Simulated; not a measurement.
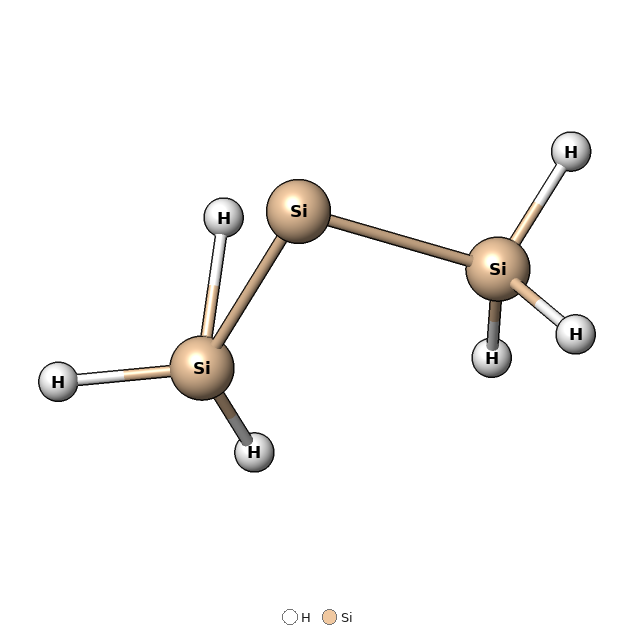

Sticks follow a distance rule. Harmonic vibrations computed with RKS PBE0-D4/def2-TZVP at a stationary point of the same level.

> Minimum or transition state?

A minimum: no imaginary frequency, and the lowest mode lies at 108 cm⁻¹.

> How many vibrational modes are there, and where do they lie?

21 modes: 108, 157, 315, 394, 473, 492, 502, 544, 584, 702, 872, 928, 947, 952, 1020, 1605, 2184, 2192, 2198, 2202, 2209 cm⁻¹.

Run time: the PBE0-D4/def2-TZVP vibrational analysis behind this (9 atoms in its input) took 1.9 min (wall time) on 2 threads of Arm Neoverse V1. The host was shared with other jobs. The program was a development build.
